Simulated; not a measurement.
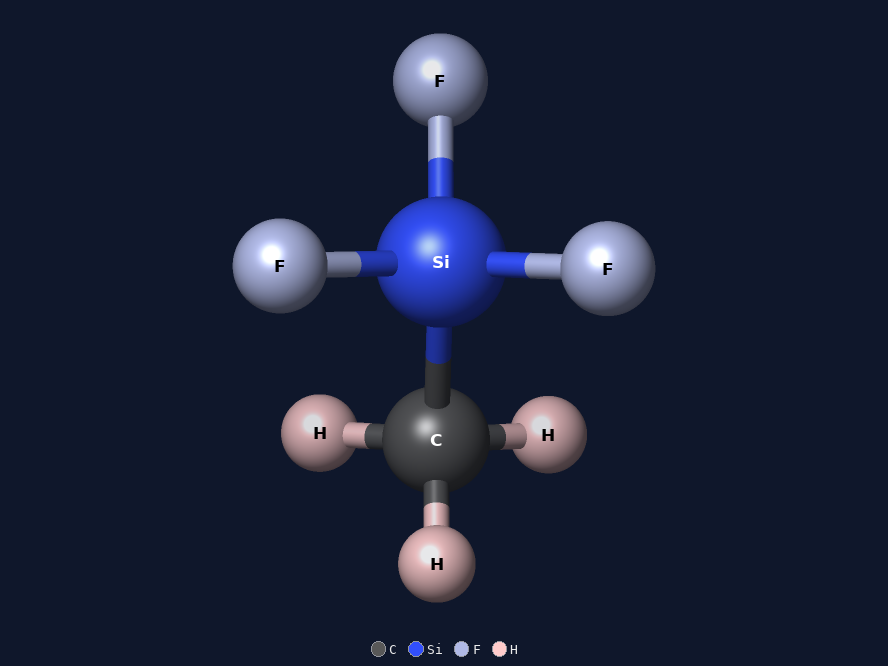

Computed geometry: PBE0-D4/def2-TZVP optimisation. No frequency run is at hand to confirm it as a minimum. Properties computed with RKS PBE0-D4/def2-TZVP.

Predict the main results.

The species is CH3F3Si (`C[Si](F)(F)F`).
- dipole moment: 2.40 D
- dispersion correction: −11.5 kJ/mol

The PBE0-D4/def2-TZVP relaxation behind this (8 atoms in its input) took 16 s (wall time) on 4 threads (processor not recorded). The program was a development build.
